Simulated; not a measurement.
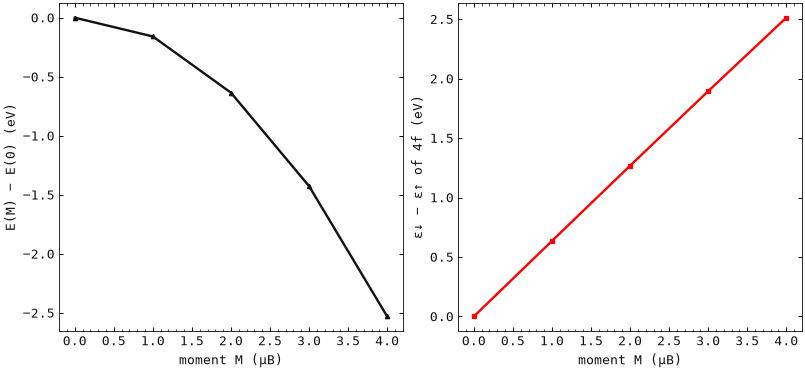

For Nd⁺ in [Xe] 4f4 6s1, the spin moment of the 4f shell is fixed at a series of values. Computed with the in-house radial solver: scalar-relativistic Kohn-Sham, PBE, spin-polarised, spherical densities, finite nucleus. The plot shows the energy and the exchange splitting.

What is the spin-polarisation energy, and which exchange integral follows?

The energy falls with the moment, to −2.53 eV at M = 4 μB, the largest moment run, in line with Hund's first rule (at fractional spins the functional's fractional-spin error adds to the fall). A fit E = −I M²/4 gives an exchange integral I of about 0.63 eV, and the exchange splitting grows nearly in proportion to M, to 2.51 eV (0.63 eV per μB).

Cost: 5 timed runs behind this took 0.26 to 0.28 s of wall time each (median 0.26 s), on one thread (processor not recorded).
